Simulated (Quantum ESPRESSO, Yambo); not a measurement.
# A GW chain in Yambo: LiBr (honeycomb monolayer), part 2 of 2

How does a plane-wave GW calculation on LiBr (honeycomb monolayer) run from the first input to the gap?

Quantum ESPRESSO 7.5 and Yambo 5.3.0; PBE and many-body steps on it, plane waves. Known limits of the many-body steps: not at the basis limit; no spin-orbit coupling.

So far. Step 3 (Bands along the symmetry lines): The gap is 5.271 eV, as in the run before at this level. Step 4 (Empty states on the mesh, 6×6×1 mesh, 182 bands): On this mesh the gap is 5.271 eV.

## 5. Conversion and set-up

This step: Yambo 5.3.0; conversion and set-up on PBE, plane waves, norm-conserving pseudopotentials.

The states are converted to the many-body program's format and the q mesh is built.

The run is started by

```console
$ (cd o/x.save; p2y > p2y.log; mv SAVE ../..); yambo > setup.log
```

The program printed:

```text
 Yambo, version 5.3.0

 [02] CORE Variables Setup
 =========================

  [02.01] Unit cells
  ==================

  Cell kind             :  HCP
  Atoms in the cell     :  Li  Br
  number of Li atoms    :  1
  number of Br atoms    :  1

  List of atomic masses
  Mass of Li    :  6.940000
  Mass of Br    :  79.90400

  List of atomic coordinates    : [cc]
  Li1       : -0.14845E-09   4.6236       13.223      order 1
  Br1       :   4.00414   2.31179  13.23288  order 2

  Alat factors          :   8.00828   6.93538  26.45617 [a.u.]
  Direct lattice volume :   1469.39    [a.u.]
  Direct lattice vectors:  A[ 1 ]  A[ 2 ]  A[ 3 ]
   A[ 1 ]:   1.0000     -0.54495E-10   0.0000      [iru]
    8.0083     -0.37795E-09   0.0000      [cc]
   A[ 2 ]: -0.500000  1.000000  0.000000  [iru]
  -4.004141  6.935376  0.000000  [cc]
   A[ 3 ]:  0.000000  0.000000  1.000000  [iru]
    0.00000   0.00000  26.45617  [cc]

  Recip. lattice volume :  0.168812 [a.u.]
  Recip. lattice vectors:  B[ 1 ]  B[ 2 ]  B[ 3 ]
   B[ 1 ]:  1.000000  0.500000  0.000000  [iku]
   0.784586  0.452981 -0.000000  [cc]
   B[ 2 ]:  0.54495E-10   1.0000       0.0000      [iku]
   0.42756E-10  0.90596      -0.0000      [cc]
   B[ 3 ]:  0.000000  0.000000  1.000000  [iku]
  -0.000000 -0.000000  0.237494  [cc]

  [02.02] Symmetries
  ==================

  Inversion symmetry    : yes
  Spatial inversion     : no
  Inversion index       :   7
  K-space Time-reversal : yes
  Magnetic symmetries   : no
  Time-reversal derived K-space symmetries:   7  12
  Group table correct   : yes
  Symmetries units      :  [cc]

   [S  1]:   1.0000      0.72287E-27   0.0000      0.19968E-16   1.0000       0.0000       0.0000       0.0000       1.0000
   [S  2]: -0.500000  0.866025  0.000000 -0.866025 -0.500000  0.000000  0.000000  0.000000  1.000000
   [S  3]: -0.500000 -0.866025  0.000000  0.866025 -0.500000  0.000000  0.000000  0.000000  1.000000
   [S  4]:  -1.0000      0.94389E-10   0.0000      0.10899E-09   1.0000       0.0000       0.0000       0.0000       1.0000
   [S  5]:  0.500000  0.866025  0.000000  0.866025 -0.500000  0.000000  0.000000  0.000000  1.000000
   [S  6]:  0.500000 -0.866025  0.000000 -0.866025 -0.500000  0.000000  0.000000  0.000000  1.000000
   [S* 7]:  -1.0000     -0.72287E-27  -0.0000     -0.19968E-16  -1.0000      -0.0000      -0.0000      -0.0000      -1.0000
   [S* 8]:  0.500000 -0.866025 -0.000000  0.866025  0.500000 -0.000000 -0.000000 -0.000000 -1.000000
   [S* 9]:  0.500000  0.866025 -0.000000 -0.866025  0.500000 -0.000000 -0.000000 -0.000000 -1.000000
   [S*10]:   1.0000     -0.94389E-10  -0.0000     -0.10899E-09  -1.0000      -0.0000      -0.0000      -0.0000      -1.0000
   [S*11]: -0.500000 -0.866025 -0.000000 -0.866025  0.500000 -0.000000 -0.000000 -0.000000 -1.000000
   [S*12]: -0.500000  0.866025 -0.000000  0.866025  0.500000 -0.000000 -0.000000 -0.000000 -1.000000

  [02.03] Reciprocal space
[...]
K/Q-points units:
  rlu = crystal or reduced units; cc = cartesian coordinates; iku = interal k-units

  K [1]          [rlu]:  0.000000  0.000000  0.000000
         WF components:  16381
  K [2]          [rlu]:  0.94055E-27  0.16667       0.0000
         WF components:  16411
  K [3]          [rlu]: -0.47971E-26  0.33333       0.0000
         WF components:  16455
  K [4]          [rlu]:  0.87573E-26 -0.50000       0.0000
         WF components:  16436
  K [5]          [rlu]:  0.166667  0.166667  0.000000
         WF components:  16431
  K [6]          [rlu]:  0.166667  0.333333  0.000000
         WF components:  16453
  K [7]          [rlu]:  0.333333  0.333333  0.000000
         WF components:  16479

  [02.05] Energies & Occupations
  ==============================

  [X] === General ===
  [X] Electronic Temperature                        :  0.000000  0.000000 [eV K]
  [X] Bosonic    Temperature                        :  0.000000  0.000000 [eV K]
  [X] Finite Temperature mode                       : no
  [X] El. density                                   :  0.91852E+23 [cm-3]
  [X] Fermi Level                                   : -4.986948 [eV]

  [X] === Gaps and Widths ===
  [X] Conduction Band Min                           :  5.270514 [eV]
  [X] Valence Band Max                              :  0.000000 [eV]
  [X] Filled Bands                                  :  10
  [X] Empty Bands                                   :   11  182
  [X] Direct Gap                                    :  5.456467 [eV]
  [X] Direct Gap localized at k                     :  1
  [X] Indirect Gap                                  :  5.270514 [eV]
  [X] Indirect Gap between kpts                     :   7   1
  [X] Last valence band width                       :  0.303693 [eV]
  [X] 1st conduction band width                     :  2.039100 [eV]

  E @ K [1]:  [eV]
  -58.26147 -58.26147 -58.20464 -58.20464 -58.18894 -43.72415 -12.37876  -0.49417
[...]
occ @ K [1]
[...]
E @ K [2]:  [eV]
[...]
occ @ K [2]
[...]
E @ K [3]:  [eV]
[...]
occ @ K [3]
[...]
E @ K [4]:  [eV]
[...]
occ @ K [4]
[...]
E @ K [5]:  [eV]
[...]
occ @ K [5]
[...]
E @ K [6]:  [eV]
[...]
occ @ K [6]
[...]
E @ K [7]:  [eV]
[...]
occ @ K [7]
[...]
2.000000  2.000000  0.000000  0.000000  0.000000  0.000000  0.000000  0.000000
   0.000000  0.000000  0.000000  0.000000  0.000000  0.000000  0.000000  0.000000

 [03] Transferred momenta grid and indexing
 ==========================================

 IBZ Q-points                                      :   7
 BZ  Q-points                                      :   36

 K/Q-points units:
 rlu = crystal or reduced units; cc = cartesian coordinates; iku = interal k-units

 Q [1]          [rlu]:  0.000000  0.000000  0.000000
 Q [2]          [rlu]:  0.38429E-17  0.16667       0.0000
 Q [3]          [rlu]:  0.76857E-17  0.33333       0.0000
 Q [4]          [rlu]: -0.11529E-16 -0.50000       0.0000
 Q [5]          [rlu]:  0.166667  0.166667  0.000000
 Q [6]          [rlu]:  0.166667  0.333333  0.000000
 Q [7]          [rlu]:  0.333333  0.333333  0.000000

  [03.01] X indexes
  =================

   [03.01.01] Sigma indexes
   ========================

 [06] Game Over & Game summary
```

## 6. Screening and self-energy, 6×6×1 mesh, 182 bands, screening to 142.9 eV

G0W0 replaces the xc potential by the self-energy, built once from these orbitals. Only a window of levels is corrected, while the sums run over the empty bands that the input names.

This step: G0W0 on PBE, plane waves, norm-conserving pseudopotentials.

The input, gw1.in:

```
HF_and_locXC
gw0
dyson
ppa
em1d
rim_cut
rim_w
RandQpts= 3000000
RandGvec= 100 RL
CUTGeo= "slab z"
RandGvecW= 9 RL
EXXRLvcs= 76 Ry
VXCRLvcs= 304 Ry
Chimod= "HARTREE"
% BndsRnXp
 1 | 182 |
%
NGsBlkXp= 10.5 Ry
% LongDrXp
 1 | 1 | 0 |
%
% GbndRnge
 1 | 182 |
%
DysSolver= "n"
ExtendOut
PPAPntXp= 27.21138 eV
% QPkrange
 7 | 7 | 9 | 12 |
 1 | 1 | 9 | 12 |
%
```

The run is started by

```console
$ OMP_NUM_THREADS=1 mpirun -n 4 yambo -F gw1.in -J gw1 -C gw1 > gw1.log
```

The program printed:

```text
 Yambo, version 5.3.0

 [02] CORE Variables Setup
 =========================

  [... cell, symmetries and grids as in the set-up ...]

  [02.05] Energies & Occupations
  ==============================

  [X] === General ===
  [X] Electronic Temperature                        :  0.000000  0.000000 [eV K]
  [X] Bosonic    Temperature                        :  0.000000  0.000000 [eV K]
  [X] Finite Temperature mode                       : no
  [X] El. density                                   :  0.91852E+23 [cm-3]
  [X] Fermi Level                                   : -4.986948 [eV]

  [X] === Gaps and Widths ===
  [X] Conduction Band Min                           :  5.270514 [eV]
  [X] Valence Band Max                              :  0.000000 [eV]
  [X] Filled Bands                                  :  10
  [X] Empty Bands                                   :   11  182
  [X] Direct Gap                                    :  5.456467 [eV]
  [X] Direct Gap localized at k                     :  1
  [X] Indirect Gap                                  :  5.270514 [eV]
  [X] Indirect Gap between kpts                     :   7   1
  [X] Last valence band width                       :  0.303693 [eV]
  [X] 1st conduction band width                     :  2.039100 [eV]

 [03] Transferred momenta grid and indexing
 ==========================================

 IBZ Q-points                                      :   7
 BZ  Q-points                                      :   36

 K/Q-points units:
 rlu = crystal or reduced units; cc = cartesian coordinates; iku = interal k-units

 Q [1]          [rlu]:  0.000000  0.000000  0.000000
 Q [2]          [rlu]:  0.38429E-17  0.16667       0.0000
 Q [3]          [rlu]:  0.76857E-17  0.33333       0.0000
 Q [4]          [rlu]: -0.11529E-16 -0.50000       0.0000
 Q [5]          [rlu]:  0.166667  0.166667  0.000000
 Q [6]          [rlu]:  0.166667  0.333333  0.000000
 Q [7]          [rlu]:  0.333333  0.333333  0.000000

 [04] Coloumb potential Random Integration (RIM)
 ===============================================

 Performing RIM of v_slab

  [04.01] RIM initialization
  ==========================

  * Diagonal components only detected *

  8 x (sBL volume)        :  0.037514 [a.u.]
  sBZ random points       :  3000000
  Points outside the sBZ  :  24000829
  RL volume               :  0.168812 [a.u.]
  Integrated volume       :  0.168806 [a.u.]

  [04.02] RIM integrals
  =====================

  Gamma point sphere radius             :  0.035454 [a.u.]
  Points outside the sphere             :  2398884
  [Int_sBZ(q=0) 1/q^2]*(Vol_sBZ)^(-1/3) =:  7.363111
                                 should be <:  7.795600

  Summary of Coulomb integrals for non-metallic bands |Q|[au] RIM/Bare

  Q [1] 0.100000E-4 0.944521 * Q [2] 0.150994 0.945321
  Q [5] 0.261529 1.006885 * Q [3] 0.301987 1.012249
  Q [6] 0.399492 1.013943 * Q [4] 0.452981 1.012653
  Q [7] 0.523057 1.010462
  Non-periodic chartesian directions : none
  Optical renormalization            :  26.45617 [au]
  Polarizability dimension           : length

 [05] Coloumb potential CutOffslab
 =================================

 Cut directionsZ
 Slab Cutoff:Z
 Symmetry test passed : yes

 [06] Dipoles
 ============

  [06.01] Setup: observables and procedures
  =========================================

 [07] Dynamic Dielectric Matrix (PPA)
 ====================================

 [WR./gw1//ndb.pp]---------------------------------------------------------------
  Brillouin Zone Q/K grids (IBZ/BZ)                :    7   36    7   36
  RL vectors                                       :  19331 [WF]
  Coulomb cutoff potential                         : slab z
  Electronic Temperature                           :  0.000000 [K]
  Bosonic    Temperature                           :  0.000000 [K]
  PPA    diel. fun.  energies                      : Perdew, Burke & Ernzerhof(X)+Perdew, Burke & Ernzerhof(C)
  wavefunctions                                    : Perdew, Burke & Ernzerhof(X)+Perdew, Burke & Ernzerhof(C)
  Global Gauge                                     : length
  X matrix size                                    :   753
  X band range                                     :    1  182
  X e/h energy range                               : -1.000000 -1.000000 [eV]
  X Time ordering                                  : R
  X Hxc Kernel                                     : HARTREE
  X Drude frequency                                :  0.000000  0.000000
  X poles                                          :  100.0000 [o/o]
  RL vectors in the sum                            :  19331
  [r,Vnl] included                                 : yes
  Field direction                                  :  0.707107E-5  0.707107E-5   0.00000
  BZ energy Double Grid                            : no
  BZ energy DbGd points                            : 0
  BZ Q point size factor                           : -1.000000
  X Optical Averaged directions                    : none

 [08] Local Exchange-Correlation + Non-Local Fock
 ================================================

 [VXC] Plane waves :  131511
 [EXS] Plane waves :  16393

 QP @ state[ 1 ] K range:  1  1
 QP @ state[ 1 ] b range:   9  12
 QP @ state[ 2 ] K range:   7   7
 QP @ state[ 2 ] b range:   9  12

 [xc] Functional : Perdew, Burke & Ernzerhof(X)+Perdew, Burke & Ernzerhof(C)
 [xc] LIBXC used to calculate xc functional
  PP Number of Atomic Species                      :  2
  NLCC RL compoments                               :  131511
  PP Number of Atomic Species                      :  2
  NLCC RL compoments                               :  131511

 [xc] E_xc :  -14.19205 [Ha]
      E_xc :  -28.38409 [Ry]

  Local XC kind (lXC) : Perdew, Burke & Ernzerhof(X)+Perdew, Burke & Ernzerhof(C)
  Non-Local XC kind (nlXC) : Hartree-Fock

  Corrections @ K [1] :  [eV]
 <9|nlXC|9> = -19.68508  0.44445E-17 <9|lXC|9> = -14.42210 -0.37763E-15
 <10|nlXC|10> = -19.68508  0.56718E-17 <10|lXC|10> = -14.42210  0.18882E-15
 <11|nlXC|11> = -2.299030  0.14995E-18 <11|lXC|11> = -4.917996 -0.47204E-16
 <12|nlXC|12> = -1.571244  0.89981E-19 <12|lXC|12> = -3.095996  0.23602E-16

  Corrections @ K [7] :  [eV]
 <9|nlXC|9> = -18.76788 -0.12117E-16 <9|lXC|9> = -13.38792 -0.23602E-16
 <10|nlXC|10> = -19.14872  0.17023E-16 <10|lXC|10> = -13.74814  0.94408E-16
 <11|nlXC|11> = -1.634341  0.32335E-19 <11|lXC|11> = -5.062445  0.94408E-16
 <12|nlXC|12> = -1.349596 -0.75022E-18 <12|lXC|12> = -4.231933  0.23602E-16

  [08.01] Hartree-Fock occupations report
  =======================================

  [Hartree-Fock] === General ===
  [Hartree-Fock] Electronic Temperature             :  0.000000  0.000000 [eV K]
  [Hartree-Fock] Bosonic    Temperature             :  0.000000  0.000000 [eV K]
  [Hartree-Fock] Finite Temperature mode            : no
  [Hartree-Fock] El. density                        :  0.91852E+23 [cm-3]
  [Hartree-Fock] Fermi Level                        : -4.986948 [eV]

  [Hartree-Fock] === Gaps and Widths ===
  [Hartree-Fock] Conduction Band Min                :  5.726417 [eV]
  [Hartree-Fock] Valence Band Max                   : -0.057240 [eV]
  [Hartree-Fock] Filled Bands                       :  10
  [Hartree-Fock] Empty Bands                        :   11  182
  [Hartree-Fock] Direct Gap                         :  6.030110 [eV]
  [Hartree-Fock] Direct Gap localized at k          :  2
  [Hartree-Fock] Indirect Gap                       :  5.783657 [eV]
  [Hartree-Fock] Indirect Gap between kpts          :   4   2
  [Hartree-Fock] Last valence band width            :  5.391696 [eV]
  [Hartree-Fock] 1st conduction band width          :  5.011300 [eV]

 [09] Dyson equation: Newton solver
 ==================================

  [09.01] RIM-W interpolation
  ===========================

  [WARNING] RIM-W works only for 2D semiconductors with slab cutoff
  Found compatible q grid: 2D
  q_min[ 1 ]:  0.16667      0.10994E-11   0.0000     [rlu]
   0.166667  0.083333  0.000000 [iku]
  q_min[ 2 ]:  0.38429E-17  0.16667       0.0000     [rlu]
   0.90825E-11  0.16667       0.0000     [iku]
  G-vectors :  13
  G-vectors loaded:  139
  Number of interpolated frequencies:  2

  Evaluating coefficients q = 0
  Evaluating coefficients q = 0

  [09.02] RIM-W integrals
  =======================

  8 x (sBL volume)        :  0.037514 [a.u.]
  sBZ random points       :  3000000
  Points outside the sBZ  :  24000829
  RL volume               :  0.168812 [a.u.]
  Integrated volume       :  0.168806 [a.u.]

  [09.03] RIM integrals
  =====================

  Comparison between head Wc = W - v averages: < Wc > [au] RIM-W/RIM

   < -Wc [Q = 1] > 0.623243E-2 0.290175E-5 * < -Wc [Q = 2] > 0.001947 0.001885
   < -Wc [Q = 3] > 0.443145E-3 0.436491E-3 * < -Wc [Q = 4] > 0.159717E-3 0.157832E-3
   < -Wc [Q = 5] > 0.623597E-3 0.614721E-3 * < -Wc [Q = 6] > 0.225800E-3 0.223675E-3
   < -Wc [Q = 7] > 0.114964E-3 0.114499E-3

  Comparison between head Wc = W - v averages: < Wc > [au] RIM-W/RIM

   < -Wc [G = 1,G`=0] > 0.623243E-2 0.290175E-5 * < -Wc [G = 2,G`=0] >-0.716005E-3  0.00000
   < -Wc [G = 3,G`=0] >-0.716005E-3  0.00000 * < -Wc [G = 4,G`=0] > 0.499407E-4  0.00000
   < -Wc [G = 5,G`=0] > 0.499407E-4  0.00000 * < -Wc [G = 6,G`=0] >-0.340991E-4  0.00000
   < -Wc [G = 7,G`=0] >-0.340991E-4  0.00000 * < -Wc [G = 8,G`=0] >-0.599811E-6  0.00000
   < -Wc [G = 9,G`=0] >-0.286871E-5  0.00000 * < -Wc [G = 10,G`=0] >-0.638002E-6  0.00000
   < -Wc [G = 11,G`=0] >-0.634166E-6  0.00000 * < -Wc [G = 12,G`=0] >-0.295849E-5  0.00000
   < -Wc [G = 13,G`=0] >-0.687053E-6  0.00000

 [10] G0W0 (W PPA)
 =================

 [  GW  ] Bands range     :    1  182
 [GW/PPA] G damping       :  0.100000 [eV]

 QP @ state[ 1 ] K range:  1  1
 QP @ state[ 1 ] b range:   9  12
 QP @ state[ 2 ] K range:   7   7
 QP @ state[ 2 ] b range:   9  12

  Sc/G bands                                       :    1  182
  Sc/G damping                                     :  0.100000 ev
  Sc bands terminator                              : no
  Sx RL components                                 :  16393

  QP @ state[ 1 ] K range                          :  1  1
  QP @ state[ 1 ] b range                          :   9  12
  QP @ state[ 2 ] K range                          :   7   7
  QP @ state[ 2 ] b range                          :   9  12
  GF energies kind                                 : Perdew, Burke & Ernzerhof(X)+Perdew, Burke & Ernzerhof(C)
  GF WF`s kind                                     : Perdew, Burke & Ernzerhof(X)+Perdew, Burke & Ernzerhof(C)
  Xs energies kind                                 : Perdew, Burke & Ernzerhof(X)+Perdew, Burke & Ernzerhof(C)
  Xs WF`s kind                                     : Perdew, Burke & Ernzerhof(X)+Perdew, Burke & Ernzerhof(C)

 [14] Game Over & Game summary
```

This step gave:

```
G0W0 gap on the points computed              : 9.771 eV
starting gap on the mesh                     : 5.271 eV
k of the valence top                         : 0.3333, 0.3333, 0
k of the conduction bottom                   : 0, 0, 0
least direct G0W0 gap on the computed points : 9.849 eV
Z at the valence top                         : 0.8512
Z at the conduction bottom                   : 0.9175
```

The gap on the mesh goes from 5.27 eV to 9.77 eV, a correction of +4.50 eV.

Limits: finite bands, cutoff and mesh; no spin-orbit coupling. v1 is the top filled band, c1 the lowest empty one. Levels before and after the correction, in eV, zero at the valence-band top of each column:

```
           conduction bottom  valence top
Kohn-Sham               5.27         0.00
     G0W0               9.77         0.00
```

```
                        level  energy (eV)
Kohn-Sham             Γ v2-v1       -0.186
Kohn-Sham                Γ c1        5.271
Kohn-Sham                Γ c2        6.701
Kohn-Sham  (0.333 0.333 0) v2       -0.962
Kohn-Sham  (0.333 0.333 0) v1        0.000
Kohn-Sham  (0.333 0.333 0) c1        7.310
Kohn-Sham  (0.333 0.333 0) c2        8.668
     G0W0             Γ v2-v1       -0.079
     G0W0                Γ c1        9.771
     G0W0                Γ c2       10.796
     G0W0  (0.333 0.333 0) v2       -0.932
     G0W0  (0.333 0.333 0) v1        0.000
     G0W0  (0.333 0.333 0) c1       12.217
     G0W0  (0.333 0.333 0) c2       13.364
```

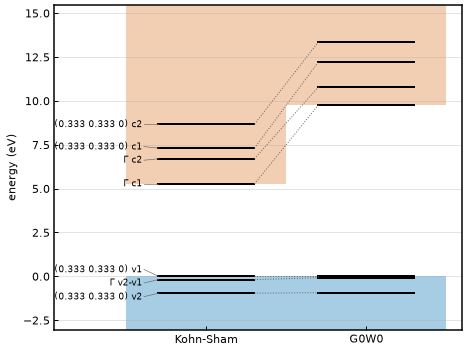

Levels before and after the correction. Shaded: valence and conduction bands.

## 7. Where the time went

Times are wall times on the hardware named with each run, good to a factor of about two.

```
                          step    time  memory (GiB)
                  ground state    15 s          0.55
bands along the symmetry lines    13 s          0.42
      empty states on the mesh    64 s           1.3
```

## 8. Summary of results

| Item | Value |
| --- | --- |
| PBE gap | 5.27 eV, indirect |
| G0W0 gap on the mesh | 9.77 eV |
| GW settings | 6×6×1 mesh, 182 bands, screening to 142.9 eV, Godby-Needs plasmon pole |
| known limits | not at the basis limit; no spin-orbit coupling |

In words: G0W0 moves the gap on the mesh from 5.27 eV to 9.77 eV (+4.50 eV), with Z of 0.85 and 0.92 at the edges. Only 2 of the mesh's irreducible points were corrected, so a valley elsewhere could overtake. The dearest step here is «screening and self-energy». Bands and cutoff are finite, so the gap is not at the basis limit. The miss can reach some tenths of an eV and take either sign; the mesh is an error of its own. In the G0W0 run levels were corrected at 2 k points alone, so a gap called «on the mesh» is the least over those, and an edge elsewhere would be missed. The many-body steps are scalar-relativistic: spin-orbit coupling is not in them.

[Paths, hosts, dates, memory and timing lines, banners, echoed tables and standing remarks are left out of the program output.]

[Logs are printed without paths, hosts, clocks, repeated set-up lines and the standing remarks that a program may print on its own settings, such as how far it seeks lower states.]

[Runs of the session that timed out or met a known fault of the program may be left out.]

[Hosts, paths, dates, database ids (printed as entryN), source tags and the programs' standing remarks are cut or masked in the printed files.]
